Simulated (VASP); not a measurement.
# H-terminated Si(111): relaxation, ionisation energy and affinity, part 3 of 3

Aim: ionisation energy and electron affinity of H-terminated Si(111), from a slab and a bulk run lined up through core potentials.

VASP 6.6.1, plane waves and PAW; the level of theory is named at each step.

So far. Step 2 (Relaxing the bulk crystal): The run ended after 3 ionic steps, 0.005 eV below its first step, once forces and stress met EDIFFG = -0.02. Step 4 (Relaxing the slab): The run ended after 5 ionic steps, 0.026 eV below its first step, once the forces on the free atoms met EDIFFG = -0.03.

## 5. Vacuum level and density of states

Level of this step: PBE; plane waves and PAW (Si, H) (VASP).

A static run writes the electrostatic potential without exchange and correlation (LVHAR), which is flat in the vacuum and gives the level to count from. The dipole correction cancels the field that unlike faces would set up across the vacuum.

The input, INCAR:

```
SYSTEM = Si4H
PREC = Normal
ENCUT = 320
EDIFF = 1E-06
NELM = 120
ISMEAR = 0
SIGMA = 0.03
LREAL = .FALSE.
ALGO = Fast
GGA = PE
NBANDS = 27
LORBIT = 11
LWAVE = .FALSE.
LCHARG = .TRUE.
KPAR = 4
IDIPOL = 3
LDIPOL = .TRUE.
DIPOL = 0.5 0.5 0.5
LVHAR = .TRUE.
LVACPOTAV = .TRUE.
NEDOS = 1500
```

The input, POSCAR:

```
Si4H
1.0
    3.8669468309      0.0000000000      0.0000000000
    1.9334734154      3.3488741906      0.0000000000
    0.0000000000      0.0000000000     29.2013838146
Si H
8 2
Direct
    0.6666666700      0.6666666700      0.3250460478
    0.0000000000      0.0000000000      0.3512263299
    0.0000000000      0.0000000000      0.4323315587
    0.3333333300      0.3333333300      0.4594584914
    0.3333333300      0.3333333300      0.5405415086
    0.6666666700      0.6666666700      0.5676684413
    0.6666666700      0.6666666700      0.6487736701
    0.0000000000      0.0000000000      0.6749539522
    0.6666666700      0.6666666700      0.2734300790
    0.0000000000      0.0000000000      0.7265699210
```

The input, KPOINTS:

```
Automatic mesh
0
Gamma
9 9 1
0 0 0
```

The input, KPOINTS_OPT:

```
Line mode
14
Line-mode
Reciprocal
  0.00000000   0.00000000   0.00000000 GAMMA
  0.00000000  -0.50000000   0.00000000 M

  0.00000000  -0.50000000   0.00000000 M
  0.33333333  -0.33333333   0.00000000 K

  0.33333333  -0.33333333   0.00000000 K
  0.00000000   0.00000000   0.00000000 GAMMA
```

Potentials, in the order of the species: Si and H (PBE family, release 64).

On the command line:

```
mpirun -np 4 vasp_std
```

Output:

```text
[... set-up lines as in an earlier step ...]
 entering main loop
       N       E                     dE             d eps       ncg     rms          rms(c)
DAV:   1     0.106590076858E+03    0.10659E+03   -0.88708E+03   648   0.641E+02
DAV:   2    -0.412690146647E+02   -0.14786E+03   -0.14029E+03   919   0.143E+02
DAV:   3    -0.509291802752E+02   -0.96602E+01   -0.95495E+01   767   0.379E+01
DAV:   4    -0.512208979742E+02   -0.29172E+00   -0.29096E+00   989   0.811E+00
DAV:   5    -0.512298741832E+02   -0.89762E-02   -0.89731E-02   930   0.126E+00    0.108E+01
RMM:   6    -0.503739009191E+02    0.85597E+00   -0.40639E-01   669   0.230E+00    0.646E+00
RMM:   7    -0.499625114129E+02    0.41139E+00   -0.11153E+00   763   0.397E+00    0.607E-01
RMM:   8    -0.499574927147E+02    0.50187E-02   -0.93472E-02   788   0.132E+00    0.235E-01
RMM:   9    -0.499571367299E+02    0.35598E-03   -0.21134E-02   840   0.625E-01    0.207E-01
RMM:  10    -0.499567166154E+02    0.42011E-03   -0.52483E-03   856   0.322E-01    0.137E-01
RMM:  11    -0.499562517408E+02    0.46487E-03   -0.27418E-03   828   0.202E-01    0.630E-02
RMM:  12    -0.499563160076E+02   -0.64267E-04   -0.86542E-04   933   0.117E-01    0.329E-02
RMM:  13    -0.499570746596E+02   -0.75865E-03   -0.24449E-04   778   0.660E-02    0.198E-02
RMM:  14    -0.499572810538E+02   -0.20639E-03   -0.12217E-04   820   0.412E-02    0.120E-02
RMM:  15    -0.499575788004E+02   -0.29775E-03   -0.60491E-05   825   0.283E-02    0.699E-03
RMM:  16    -0.499576152609E+02   -0.36461E-04   -0.14083E-05   784   0.150E-02    0.523E-03
RMM:  17    -0.499576654443E+02   -0.50183E-04   -0.32726E-06   633   0.716E-03    0.356E-03
RMM:  18    -0.499576979084E+02   -0.32464E-04   -0.39315E-06   696   0.644E-03    0.264E-03
RMM:  19    -0.499577169090E+02   -0.19001E-04   -0.16947E-06   639   0.411E-03    0.113E-03
RMM:  20    -0.499577259650E+02   -0.90560E-05   -0.53830E-07   561   0.238E-03    0.701E-04
RMM:  21    -0.499577341313E+02   -0.81663E-05   -0.44232E-07   567   0.194E-03    0.854E-04
RMM:  22    -0.499577354085E+02   -0.12772E-05   -0.55215E-08   339   0.118E-03    0.359E-04
RMM:  23    -0.499577359231E+02   -0.51464E-06   -0.28115E-08   305   0.110E-03
 -----------------------------------------------------------------------------
|                                                                             |
|           W    W    AA    RRRRR   N    N  II  N    N   GGGG   !!!           |
|           W    W   A  A   R    R  NN   N  II  NN   N  G    G  !!!           |
|           W    W  A    A  R    R  N N  N  II  N N  N  G       !!!           |
|           W WW W  AAAAAA  RRRRR   N  N N  II  N  N N  G  GGG   !            |
|           WW  WW  A    A  R   R   N   NN  II  N   NN  G    G                |
|           W    W  A    A  R    R  N    N  II  N    N   GGGG   !!!           |
|                                                                             |
|     Did not find any points to average over, which means that no vacuum     |
|     field-free region was found. Please increase the size of  your cell     |
|     in the dimension of the dipole correction to obtain accurate            |
|     workfunction values.                                                    |
|                                                                             |
 -----------------------------------------------------------------------------

   1 F= -.49957736E+02 E0= -.49957736E+02  d E =-.427719E-11
 Start KPOINTS_OPT (optional k-point list driver)
k-point batch [1-12\42]
       N       E                     dE             ncg
DAV:   1    -0.114220333152E+03   -0.34567E+04      648
DAV:   2    -0.179956300441E+04   -0.16853E+04      939
DAV:   3    -0.192749227500E+04   -0.12793E+03      796
DAV:   4    -0.193148504570E+04   -0.39928E+01      992
DAV:   5    -0.193156126783E+04   -0.76222E-01      973
DAV:   6    -0.193156524329E+04   -0.39755E-02     1048
DAV:   7    -0.193156541421E+04   -0.17092E-03      957
DAV:   8    -0.193156542500E+04   -0.10793E-04      920
DAV:   9    -0.193156542585E+04   -0.84521E-06      677
[...]
k-point batch [37-42\42]
       N       E                     dE             ncg
DAV:   1     0.395249288350E+04   -0.51203E+03      324
DAV:   2     0.311544606122E+04   -0.83705E+03      465
DAV:   3     0.304604012876E+04   -0.69406E+02      402
DAV:   4     0.304362081278E+04   -0.24193E+01      528
DAV:   5     0.304356824303E+04   -0.52570E-01      496
DAV:   6     0.304356611593E+04   -0.21271E-02      544
DAV:   7     0.304356600558E+04   -0.11035E-03      544
DAV:   8     0.304356600101E+04   -0.45737E-05      472
DAV:   9     0.304356600065E+04   -0.36116E-06      392
```

It took 36 s on 4 MPI ranks of AMD EPYC 7R43, shared host; peak memory 0.93 GiB; 2.3 min of CPU time.

From OUTCAR (step 5):

```text
   NELECT =      34.0000    total number of electrons

 dipolmoment           0.000000      0.000000      0.000000 electrons x Angstroem

 E-fermi :  -0.1185

 k-point     1 :       0.0000    0.0000    0.0000
  band No.  band energies     occupation
    ...
     13      -0.9552      2.00000
     14      -0.5873      2.00000
     15      -0.5873      2.00000
     16      -0.2472      2.00000
     17      -0.2472      2.00000
     18       1.4298      0.00000
     19       1.6540      0.00000
     20       2.0213      0.00000
     21       2.3586      0.00000
     22       2.7020      0.00000
    ...

  Total       -0.2107088     -0.2107088     -0.6926972      0.0000000      0.0000000     -0.0000000
  in kB       -0.8927353     -0.8927353     -2.9348338      0.0000000      0.0000000     -0.0000000
  external PRESSURE =      -1.5734348 kB  Pullay stress =       0.0000000 kB

 POSITION                                       TOTAL-FORCE (eV/Angst)
 -----------------------------------------------------------------------------------
      3.86695      2.23258      9.49179        -0.000000      0.000000     -0.001336
      0.00000      0.00000     10.25629        -0.000000     -0.000000      0.008920
      0.00000      0.00000     12.62468        -0.000000     -0.000000     -0.011660
      1.93347      1.11629     13.41682         0.000000      0.000000     -0.007755
      1.93347      1.11629     15.78456        -0.000000      0.000000      0.007755
      3.86695      2.23258     16.57670         0.000000      0.000000      0.011660
      3.86695      2.23258     18.94509        -0.000000      0.000000     -0.008920
      0.00000      0.00000     19.70959         0.000000      0.000000      0.001336
      3.86695      2.23258      7.98454        -0.000000      0.000000      0.026480
      0.00000      0.00000     21.21685         0.000000     -0.000000     -0.026480
 -----------------------------------------------------------------------------------
    total drift:                               -0.000002     -0.000001     -0.000004

  FREE ENERGIE OF THE ION-ELECTRON SYSTEM (eV)
  ---------------------------------------------------
  free  energy   TOTEN  =       -49.9577359231 eV

  energy  without entropy=      -49.9577359231  energy(sigma->0) =      -49.95773592

 vacuum level on the upper side and lower side of the slab         4.527         4.527

[... 8 parts as in an earlier step ...]

[... 9 further parts left out ...]
```

Numbers from this step:

* electronic cycles: 23
* Fermi energy: -0.1185 eV
* least gap on mesh and path: 1.008 eV
* least direct gap on mesh and path: 1.677 eV
* vacuum levels: 4.527, 4.527 eV
* ionisation potentials of the upper and lower face: 4.774, 4.774 eV
* electron affinities of the upper and lower face: 3.767, 3.767 eV

The electronic bands at the labelled points (eV, zero at the valence-band top; v1 is the highest filled band, c1 the lowest empty one):

```tsv
point	v4	v3	v2	v1	c1	c2	c3	c4
Γ	-0.34	-0.34	0.00	0.00	1.68	1.90	2.27	2.61
M	-2.20	-1.69	-1.62	-1.23	1.01	1.41	1.51	2.02
K	-3.26	-2.22	-2.22	-2.22	2.26	2.31	2.31	3.54
Γ	-0.34	-0.34	0.00	0.00	1.68	1.90	2.27	2.61
```

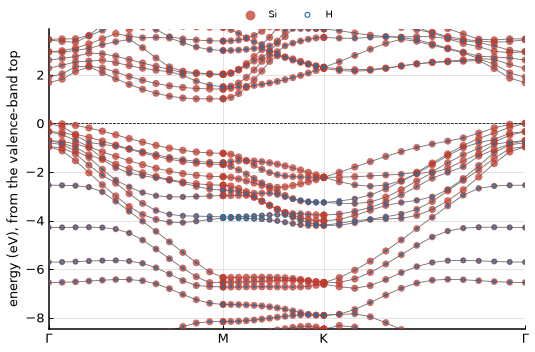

Electronic bands along the path; dots are coloured as in the legend, and their area grows with the weight.

The planar average of the electrostatic potential oscillates, so the rows of the table below give means over windows of 2.5 Å about each position, cut where the curve ends. Its maxima inside the range that stand out by 2 % of the span (Å: eV): 11.4: 2.05, 14.6: 2.09, 17.8: 2.05. Its minima: 9.9: -13.4, 13.0: -13.1, 16.2: -13.1, 19.3: -13.4.

Zero at the Fermi level. Table of planar average of the electrostatic potential by height; means over each step:

```tsv
height (Å)	planar average of the electrostatic potential (eV)
0.0	4.65
2.5	4.65
5.0	4.65
7.5	3.51
10.0	-7.48
12.5	-6.65
15.0	-4.22
17.5	-3.97
20.0	-5.88
22.5	4.32
25.0	4.65
27.5	4.65
```

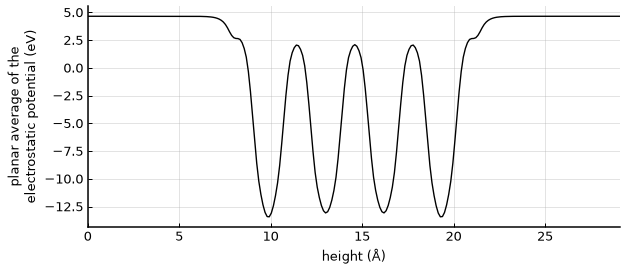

Planar average of the electrostatic potential against height.

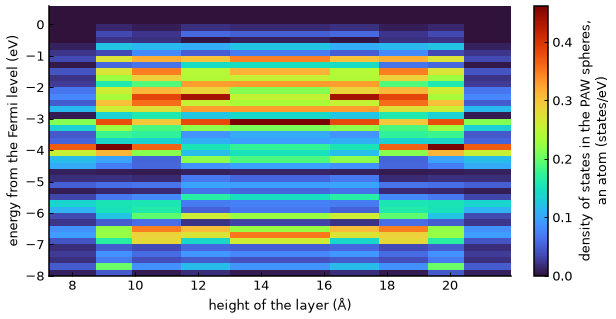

Density of states in the PAW spheres, an atom over height of the layer and energy from the Fermi level.

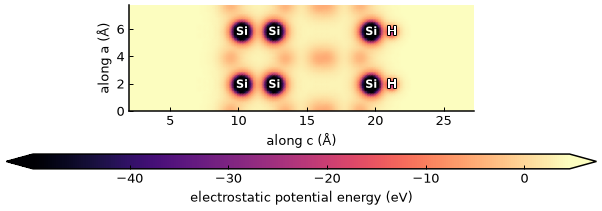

Electrostatic potential energy in the ca plane at fractional y = 0.000, with atoms of Si and H within 0.2 Å of it. With pseudopotentials it is smooth inside the atoms' cores, unlike the true potential. The map starts off the cell's origin, so that atoms lie inside it. The far vacuum is left out of the map.

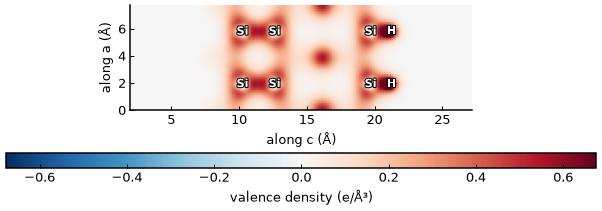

Valence density in the ca plane at fractional y = 0.000, with atoms of Si and H within 0.2 Å of it. It is the smooth field of the valence electrons, not physical close to the nuclei. The map starts off the cell's origin, so that atoms lie inside it. The far vacuum is left out of the map.

The map of layer states is cut here 0.5 eV above the Fermi level, so it leaves out the states above that.

The vacuum level lies 4.77 eV above the highest filled level at the upper face; both faces agree, as the slab has next to no dipole.

The program found no field-free point at its default tolerance, but its printed level agrees with the flat part of the planar average.

## 6. Lining up bulk and slab

This step: band edges against the vacuum, PBE; plane waves and PAW (VASP 6.6.1).

No new run; the numbers come from the runs before.

This step gave:

| Item | Value |
| --- | --- |
| ionisation energy | 4.649 eV |
| offset spread | 0.002700 eV |
| bulk gap | 0.6138 eV |
| slab gap | 1.008 eV |
| electron affinity | 4.035 eV |

The averaged core potentials of the four middle atoms lie -5.739 eV from those of the bulk run. The bulk valence top (5.617 eV), moved by that offset, is taken from the upper vacuum level (4.527 eV).

## 7. What came out

- ionisation energy: 4.65 eV
- electron affinity: 4.03 eV

**Reading.** The bulk valence-band top lies 4.65 eV below the vacuum of H-terminated Si(111), and the conduction-band bottom 4.03 eV. The slab's least gap is 1.01 eV, against 0.61 eV in the bulk. Confinement widens it, surface states can narrow it, and the two gaps need not lie at the same wave vector; the faces' own affinities count to the slab's lowest empty state. The offsets of the four middle atoms spread by 0.00 eV; a shift common to all four would not show in it. The bulk edges are read on a mesh, so a band minimum between its points makes the gap too large and the affinity too small. One thickness was run. Semilocal band edges put the valence top too high and the gap too small.

[Lines on the potential files, build, host, timing and source positions are cut from VASP's logs without a mark.]

[Logs are printed without paths, hosts, clocks, repeated set-up lines and the standing remarks that a program may print on its own settings, such as how far it seeks lower states.]

[Hosts, paths, dates, database ids (printed as entryN), source tags and the programs' standing remarks are cut or masked in the printed files.]

[Runs that stopped without an error message from VASP are left out.]

[In band tables of VASP the shares of atoms and orbitals are scaled to a sum of 1 inside the atoms' spheres.]
